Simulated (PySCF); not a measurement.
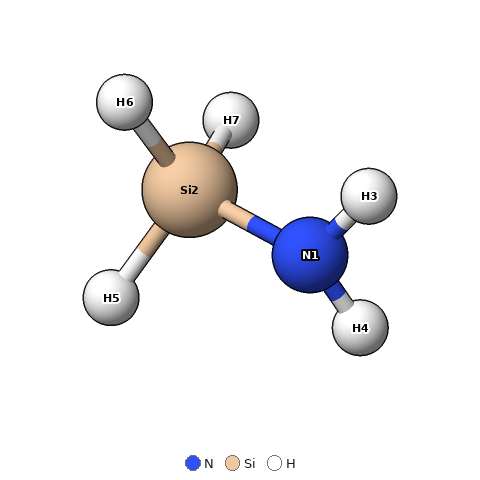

Structure of SiNH₅, SMILES N[SiH3].

Kohn-Sham orbital energies near the frontier, PBE0/def2-SVPD in PySCF, at a GFN2-xTB geometry (no frequency check), isolated molecule; empty levels in grey, levels within 0.03 eV side by side.

Q: Where do the frontier orbitals lie?

A: HOMO at −7.41 eV, LUMO at 0.23 eV, 7.64 eV apart.

Q: List the levels with the atoms that carry most of them (a dash for levels above zero or within 0.03 eV of another, where shares mean little).

A:
```tsv
orbital	energy (eV)	Löwdin shares
LUMO+1	1.14	–
LUMO	0.23	–
HOMO	−7.41	N1 61 %, Si2 14 %, H7 10 %
HOMO−1	−9.62	Si2 40 %, H6/H5 25 % each
HOMO−2	−9.88	Si2 38 %, H7 20 %, N1 17 %
```

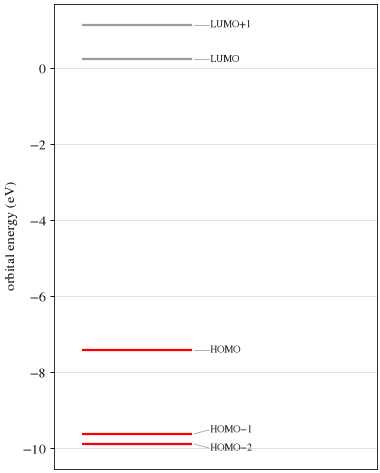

Note: the tight-binding geometry is rougher than a DFT one and adds to the error; empty levels above zero depend strongly on the basis.

The TDDFT PBE0/def2-SVPD run behind this (7 atoms in its input) took 1.8 s on one thread of Intel Xeon 6975P-C, with a peak memory of 0.37 GiB. The host was shared with other jobs, which can slow a run.
